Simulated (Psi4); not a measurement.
# Geometry relaxation, with input and output: S$_{2}$O (part 1 of 3)

The run: geometry relaxation of S$_{2}$O (Disulfur monoxide), SMILES O=S=S. Method and program: CAM-B3LYP/def2-SVP, RKS (Psi4 1.11).

The geometry comes from this level: GFN2-xTB.

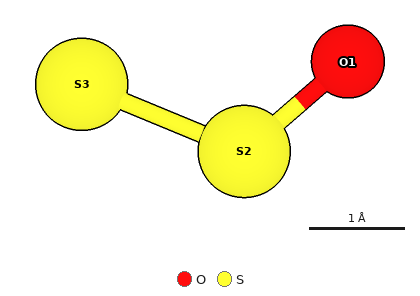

The starting structure (ball-and-stick view, seen at a tilt; atoms are numbered from 1 in the order of the input).

Input (run.py):
```python
import psi4

psi4.set_memory(1600000000)
psi4.set_num_threads(1)
psi4.set_output_file('os2.out', False)

mol = psi4.geometry("""
0 1
O
S 1 1.448464
S 2 1.9095 1 114.57094
units angstrom
""")

psi4.set_options({
    'geom_maxiter': 60,
})

e_tot, wfn = psi4.optimize("cam-b3lyp/def2-SVP", molecule=mol, return_wfn=True)
print('E =', round(e_tot, 9))
print(mol.to_string(dtype='xyz', units='Angstrom'))
```

Launch command:
```bash
python run.py
```

Output:
```
Psi4 1.11 release

gradient() will perform analytic gradient computation.

   => Loading Basis Set <=

    Name: DEF2-SVP
    Role: ORBITAL
    Keyword: BASIS

         ---------------------------------------------------------
                                   SCF
                              RKS Reference
                        1 Threads,   1525 MiB Core
         ---------------------------------------------------------

  ==> Geometry <==

    Molecular point group: cs
    Full point group: Cs

    Geometry (in Angstrom), charge = 0, multiplicity = 1:

       Center              X                  Y                   Z               Mass
    ------------   -----------------  -----------------  -----------------  -----------------
         O           -0.694558560405     1.476210211244     0.000000000000    15.994914619570
         S           -0.694558560405     0.027746211244     0.000000000000    31.972071174400
         S            1.042030727954    -0.766261278366     0.000000000000    31.972071174400

  Running in cs symmetry.

  Rotational constants: A =      1.28116  B =      0.17140  C =      0.15118 [cm^-1]
  Rotational constants: A =  38408.07031  B =   5138.51721  C =   4532.16984 [MHz]
  Nuclear repulsion =  141.589668845993174

  Charge       = 0
  Multiplicity = 1
  Electrons    = 40
  Nalpha       = 20
  Nbeta        = 20

  ==> Algorithm <==

  SCF Algorithm Type is DF.
  DIIS enabled.
  MOM disabled.
  Fractional occupation disabled.
  Guess Type is SAD.
  Energy threshold   = 1.00e-08
  Density threshold  = 1.00e-08
  Integral threshold = 1.00e-12

  ==> Primary Basis <==

  Basis Set: DEF2-SVP
    Blend: DEF2-SVP
    Number of shells: 22
    Number of basis functions: 50
    Number of Cartesian functions: 53
    Spherical Harmonics?: true
    Max angular momentum: 2

  ==> DFT Potential <==

   => LibXC <=

    Version 7.1.2

   => Composite Functional: CAM-B3LYP <=

    CAM-B3LYP Hyb-GGA Exchange-Correlation Functional

    Deriv               =              1
    GGA                 =           TRUE
    Meta                =          FALSE

    Exchange Hybrid     =           TRUE
    MP2 Hybrid          =          FALSE

   => Exchange Functionals <=

    0.3500         Becke 88 [omega = 0.3300]
    0.4600   Short-range recipe for B88 functional - erf [omega = 0.3300]

   => Exact (HF) Exchange <=

    0.4600            HF,LR [omega = 0.3300]
    0.1900               HF

   => Correlation Functionals <=

    0.1900   Vosko, Wilk & Nusair (VWN5)
    0.8100   Lee, Yang & Parr

   => LibXC Density Thresholds  <==

    XC_HYB_GGA_XC_CAM_B3LYP:  1.00E-14

   => Molecular Quadrature <=

    Radial Scheme          =       TREUTLER
    Pruning Scheme         =           NONE
    Nuclear Scheme         =       TREUTLER

    Blocking Scheme        =         OCTREE
    BS radius alpha        =              1
    Pruning alpha          =              1
    Radial Points          =             75
    Spherical Points       =            302
    Total Points           =          61935
    Total Blocks           =            530
    Max Points             =            256
    Max Functions          =             49
    Weights Tolerance      =       1.00E-15

   => Loading Basis Set <=

    Name: (DEF2-SVP AUX)
    Role: JKFIT
    Keyword: DF_BASIS_SCF

  ==> Integral Setup <==

  DFHelper Memory: AOs need 0.020 GiB; user supplied 1.044 GiB.
  SCF_SUBTYPE=INCORE selected. In-core MEM_DF algorithm will be used.
  Using in-core AOs.

  ==> MemDFJK: Density-Fitted J/K Matrices <==

    J tasked:                   Yes
    K tasked:                   Yes
    wK tasked:                  Yes
    Omega:                3.300E-01
    Memory [MiB]:              1068
    Algorithm:                 Core
    Schwarz Cutoff:           1E-12
    Mask sparsity (%):       1.3600
    Fitting Condition:        1E-10

   => Auxiliary Basis Set <=

  Basis Set: (DEF2-SVP AUX)
    Blend: DEF2-UNIVERSAL-JKFIT
    Number of shells: 101
    Number of basis functions: 333
    Number of Cartesian functions: 403
    Spherical Harmonics?: true
    Max angular momentum: 4

  Cached 100.0% of DFT collocation blocks in 0.074 [GiB].

  Minimum eigenvalue in the overlap matrix is 1.6070184131E-02.
  Reciprocal condition number of the overlap matrix is 4.7042991530E-03.
    Using symmetric orthogonalization.

  ==> Pre-Iterations <==

  SCF Guess: Superposition of Atomic Densities via on-the-fly atomic UHF (no occupation information).

   -------------------------
    Irrep   Nso     Nmo
   -------------------------
     A'        36      36
     A"        14      14
   -------------------------
    Total      50      50
   -------------------------

  ==> Iterations <==

                           Total Energy        Delta E     RMS |[F,P]|

   @DF-RKS iter SAD:  -871.16092761306595   -8.71161e+02   0.00000e+00
   @DF-RKS iter   1:  -871.08180511175897    7.91225e-02   1.56214e-02 DIIS/ADIIS
   @DF-RKS iter   2:  -870.70251729461449    3.79288e-01   2.96545e-02 DIIS/ADIIS
   @DF-RKS iter   3:  -871.21430939415052   -5.11792e-01   4.51722e-03 DIIS/ADIIS
   @DF-RKS iter   4:  -871.22967250540182   -1.53631e-02   2.21399e-03 DIIS/ADIIS
   @DF-RKS iter   5:  -871.23385639048252   -4.18389e-03   2.04331e-04 DIIS/ADIIS
   @DF-RKS iter   6:  -871.23389074669763   -3.43562e-05   5.17882e-05 DIIS
   @DF-RKS iter   7:  -871.23389346413660   -2.71744e-06   1.09454e-05 DIIS
   @DF-RKS iter   8:  -871.23389372768122   -2.63545e-07   3.80016e-06 DIIS
   @DF-RKS iter   9:  -871.23389376264674   -3.49655e-08   1.66610e-06 DIIS
   @DF-RKS iter  10:  -871.23389376665330   -4.00655e-09   5.43033e-07 DIIS
   @DF-RKS iter  11:  -871.23389376706791   -4.14616e-10   7.57030e-08 DIIS
   @DF-RKS iter  12:  -871.23389376708474   -1.68257e-11   1.62922e-08 DIIS
   @DF-RKS iter  13:  -871.23389376708485   -1.13687e-13   1.08258e-08 DIIS
   @DF-RKS iter  14:  -871.23389376708474    1.13687e-13   5.09706e-10 DIIS
  Energy and wave function converged.

  ==> Post-Iterations <==

   Electrons on quadrature grid:
      Ntotal   =   40.0000039819 ; deviation = 3.982e-06

    Orbital Energies [Eh]
    ---------------------

    Doubly Occupied:

       1Ap   -89.082713     2Ap   -88.935588     3Ap   -19.245761
       4Ap    -8.167998     5Ap    -8.035258     6Ap    -6.136305
       1App   -6.135572     7Ap    -6.130438     8Ap    -6.004498
       2App   -6.001951     9Ap    -5.994647    10Ap    -1.173236
      11Ap    -0.897141    12Ap    -0.676241    13Ap    -0.528761
       3App   -0.528582    14Ap    -0.525249    15Ap    -0.365900
       4App   -0.360141    16Ap    -0.337052

    Virtual:

       5App   -0.100636    17Ap     0.073016    18Ap     0.099138
      19Ap     0.320686    20Ap     0.453224    21Ap     0.510752
       6App    0.511116    22Ap     0.565830     7App    0.626663
      23Ap     0.697659     8App    0.697925    24Ap     0.715222
       9App    0.741722    25Ap     0.744293    10App    0.763133
      26Ap     0.789167    27Ap     0.874430    28Ap     0.939798
      11App    0.957205    29Ap     0.987064    12App    1.052877
      30Ap     1.089074    31Ap     1.196902    32Ap     1.275151
      33Ap     1.385712    13App    2.666104    34Ap     2.668449
      14App    2.814479    35Ap     2.838310    36Ap     3.367581

    Final Occupation by Irrep:
             Ap   App
    DOCC [    16,    4 ]
    NA   [    16,    4 ]
    NB   [    16,    4 ]

  @DF-RKS Final Energy:  -871.23389376708474

   => Energetics <=

    Nuclear Repulsion Energy =            141.5896688459931738
    One-Electron Energy =               -1483.5293762703543052
    Two-Electron Energy =                 516.3854094618723138
    DFT Exchange-Correlation Energy =     -45.6795958045958983
    Empirical Dispersion Energy =           0.0000000000000000
    VV10 Nonlocal Energy =                  0.0000000000000000
    Total Energy =                       -871.2338937670847372

Computation Completed

Properties will be evaluated at   0.000000,   0.000000,   0.000000 [a0]

Properties computed using the SCF density matrix

 Multipole Moments:

 ------------------------------------------------------------------------------------
     Multipole            Electronic (a.u.)      Nuclear  (a.u.)        Total (a.u.)
 ------------------------------------------------------------------------------------

 L = 1.  Multiply by 2.5417464519 to convert [e a0] to [Debye]
 Dipole X            :         -0.3312669            0.0058321           -0.3254349
 Dipole Y            :         -0.5699590           -0.0123954           -0.5823544
 Dipole Z            :          0.0000000            0.0000000            0.0000000
 Magnitude           :                                                    0.6671166

 ------------------------------------------------------------------------------------

	total time  =          2 seconds =       0.03 minutes

         ------------------------------------------------------------
                                   SCF GRAD
         ------------------------------------------------------------

  ==> Geometry <==

    Molecular point group: cs
    Full point group: Cs

    Geometry (in Angstrom), charge = 0, multiplicity = 1:

       Center              X                  Y                   Z               Mass
    ------------   -----------------  -----------------  -----------------  -----------------
         O           -0.694558560405     1.476210211244     0.000000000000    15.994914619570
         S           -0.694558560405     0.027746211244     0.000000000000    31.972071174400
         S            1.042030727954    -0.766261278366     0.000000000000    31.972071174400

  Nuclear repulsion =  141.589668845993174

  ==> Basis Set <==

  Basis Set: DEF2-SVP
    Blend: DEF2-SVP
    Number of shells: 22
    Number of basis functions: 50
    Number of Cartesian functions: 53
    Spherical Harmonics?: true
    Max angular momentum: 2

  ==> DFJKGrad: Density-Fitted SCF Gradients <==

    Gradient:                    1
    J tasked:                  Yes
    K tasked:                  Yes
    wK tasked:                 Yes
    Omega:               3.300E-01
    Integrals threads:           1
    Memory [MiB]:             1144
    Schwarz Cutoff:          1E-12
    Fitting Condition:       1E-10

   => Auxiliary Basis Set <=

  Basis Set: (DEF2-SVP AUX)
    Blend: DEF2-UNIVERSAL-JKFIT
    Number of shells: 101
    Number of basis functions: 333
    Number of Cartesian functions: 403
    Spherical Harmonics?: true
    Max angular momentum: 4

   => Molecular Quadrature <=

    Radial Scheme          =       TREUTLER
    Pruning Scheme         =           NONE
    Nuclear Scheme         =       TREUTLER

    Blocking Scheme        =         OCTREE
    BS radius alpha        =              1
    Pruning alpha          =              1
    Radial Points          =             75
    Spherical Points       =            302
    Total Points           =          61935
    Total Blocks           =            530
    Max Points             =            256
    Max Functions          =             49
    Weights Tolerance      =       1.00E-15

  -Total Gradient:
     Atom            X                  Y                   Z
    ------   -----------------  -----------------  -----------------
       1        0.006706447013    -0.029033503349     0.000000000000
       2       -0.013968552320     0.026509195037     0.000000000000
       3        0.007202298189     0.002353313254     0.000000000000

	total time  =          0 seconds =       0.00 minutes

    			-----------------------------------------

    			 OPTKING 3.0: for geometry optimizations

    			        with contributions from

    			-----------------------------------------

	                            ===> Fragment 1 <==

	 Z (Atomic Numbers)          Masses                          Geom
	       8.000000            15.994915         -1.31252546  2.78963300  0.00000000
	      16.000000            31.972071         -1.31252546  0.05243274  0.00000000
	      16.000000            31.972071          1.96915269 -1.44802396  0.00000000

	 - Coordinate -           - BOHR/RAD -       - ANG/DEG -
	 R(1,2)           =         2.737200           1.448464
	 R(2,3)           =         3.608432           1.909500
	 B(1,2,3)         =         1.999640         114.570940

	        --- Internal Coordinate Step in ANG or DEG, aJ/ANG or AJ/DEG ---
	-------------------------------------------------------------------------------
	           Coordinate      Previous         Force          Change          New
	           ----------      --------        ------          ------        ------
	               R(1,2)       1.44846        0.23855        0.01582       1.46428
	               R(2,3)       1.90950       -0.04572       -0.00616       1.90334
	             B(1,2,3)     114.57094        0.00141        4.21075     118.78169
	-------------------------------------------------------------------------------

	                                 ==> Convergence Check <==

	Measures of convergence in internal coordinates in au.

	Criteria marked as inactive (o), active & met (*), and active & unmet ( ).

	----------------------------------------------------------------------------------------------~
	   Step    Total Energy     Delta E     Max Force     RMS Force      Max Disp      RMS Disp   ~
	----------------------------------------------------------------------------------------------~
	  Convergence Criteria     1.00e-06 *    3.00e-04 *             o    1.20e-03 *             o~
	----------------------------------------------------------------------------------------------~
	     1    -871.23389377   -8.71e+02      2.90e-02      2.01e-02 o    7.35e-02      4.63e-02 o  ~
	----------------------------------------------------------------------------------------------

Next Geometry in Ang
	Fragment 1 (Ang)

	    O  -0.7315920018   1.4999037299   0.0000000000
	    S  -0.6625307459   0.0372502892   0.0000000000
	    S   1.0470363549  -0.7994588750   0.0000000000

    Structure for next step:
    Molecular point group: cs
    Full point group: Cs

    Geometry (in Angstrom), charge = 0, multiplicity = 1:

    O
    S             1    1.464283
    S             2    1.903340      1  118.781691

gradient() will perform analytic gradient computation.

  ==> Geometry <==

    Molecular point group: cs
    Full point group: Cs

    Geometry (in Angstrom), charge = 0, multiplicity = 1:
```

The Psi4 run behind this (3 atoms in its input) took 8.4 s on one thread of Intel Xeon 6975P-C (Granite Rapids). The host was shared with other jobs.
